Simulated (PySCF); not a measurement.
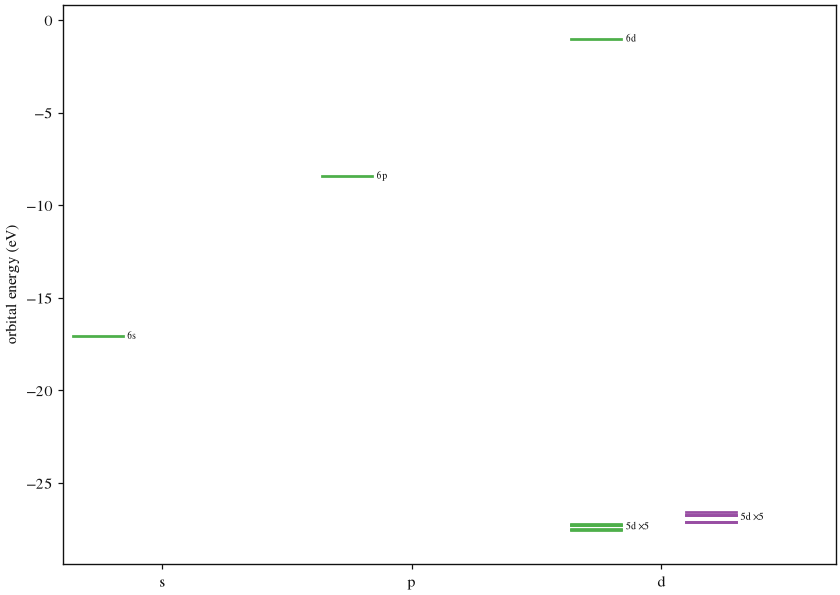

Fig. 1: Orbital energies of the mean field, from the top down to −27.5 eV, by angular momentum, α spin at the left of each column and β at the right; ×n counts the orbitals under one label. Empty levels that the record names by l alone aren't drawn. The highest filled orbital is 6d α at −1.03 eV, the lowest empty one s β at −5.29 eV.

**Run report: Tl, atomic calculation**

System: Tl, configuration 1s2 2s2 2p6 3s2 3p6 3d10 4s2 4p6 4d10 4f14 5s2 5p6 5d10 6s1 6p1 6d1, multiplicity 4.
Method: unrestricted HF, aug-cc-pwCVDZ-PP with ECP60, scalar-relativistic core potential (PySCF).

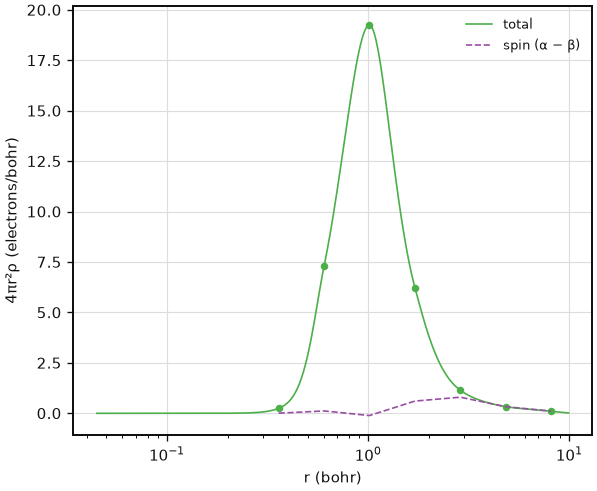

Fig. 2: Spherically averaged radial density 4πr²ρ of the mean field (valence electrons alone, under a core potential) and its spin part; markers are the stored points, which are sparse, and the line is a monotone interpolation between them. The largest stored value is 19.2 electrons/bohr at r = 1.0 bohr. Root-mean-square radii of the shells: 5s 0.952, 5p 1.09, 5d 1.48, 6s 2.64, 6p 3.53, 6d 6.28 bohr.

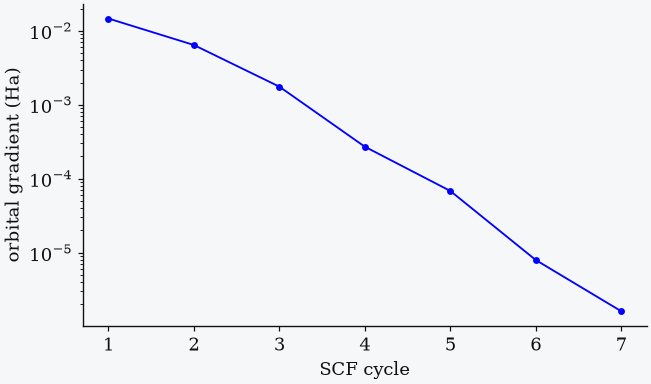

Fig. 3: Convergence: orbital gradient against the SCF cycle. The residual falls at every step. It goes from 0.015 to 1.6×10⁻⁶ in 7 steps.

These pictures come from the run below.

## The input
```python
from pyscf import gto, scf, dft, mp, cc
mol = gto.M(atom="Tl 0 0 0", charge=0, spin=3, symmetry="D2h",
            basis="aug-cc-pwCVDZ-PP",
            ecp="aug-cc-pwCVDZ-PP")
mf = scf.UHF(mol)
mf.irrep_nelec = {'Ag': (4, 3), 'B1g': (1, 1), 'B2g': (2, 1), 'B3g': (1, 1), 'B1u': (1, 1), 'B2u': (2, 1), 'B3u': (1, 1)}
mf.kernel()
```

The script is an equivalent of what the driver set up; the driver started from orbitals of its own, so the log can be shorter than this script's would be, and it computed the properties (radii, ⟨L²⟩, response) afterwards. It held the occupations shell by shell, which the script's counts by irreducible representation don't always enforce.

## Log (extracts)
```
damping factor = 0
level_shift factor = 0
DIIS = <class 'pyscf.scf.diis.CDIIS'>
diis_start_cycle = 1
diis_space = 10
diis_damp = 0
SCF conv_tol = 1e-09
SCF conv_tol_grad = None
number electrons alpha = 12  beta = 9
cycle= 1 E= -171.157073143628  delta_E= -0.00201  |g|= 0.0147  |ddm|= 0.117
cycle= 2 E= -171.157363751582  delta_E= -0.000291  |g|= 0.00644  |ddm|= 0.0471
cycle= 3 E= -171.15744452386  delta_E= -8.08e-05  |g|= 0.00176  |ddm|= 0.0405
cycle= 4 E= -171.157451700663  delta_E= -7.18e-06  |g|= 0.000271  |ddm|= 0.0174
cycle= 5 E= -171.157451770747  delta_E= -7.01e-08  |g|= 6.83e-05  |ddm|= 0.00134
cycle= 6 E= -171.157451773352  delta_E= -2.6e-09  |g|= 7.94e-06  |ddm|= 0.000366
cycle= 7 E= -171.157451773489  delta_E= -1.37e-10  |g|= 1.61e-06  |ddm|= 0.000155
converged SCF energy = -171.157451773489  <S^2> = 3.7538166  2S+1 = 4.0019079
```

## Results in brief

| quantity | value |
| --- | --- |
| outcome | converged |
| total energy (valence electrons, under a core potential) | −171.157452 hartree |
| ⟨S²⟩ | 3.754 |
| ⟨L²⟩ | 8.03 |
| SCF iterations | 7 |
| hardware | 1 CPU thread, shared host |
| CPU time | 3 s (integrals apart) |

## Notes

The driver held the occupations shell by shell, and empty p levels lie below the filled 6d. This is not the ground configuration of the species. ⟨L²⟩ departs from that of the intended term, so the determinant mixes terms. To bear in mind: unstable response matrix: no polarizability.
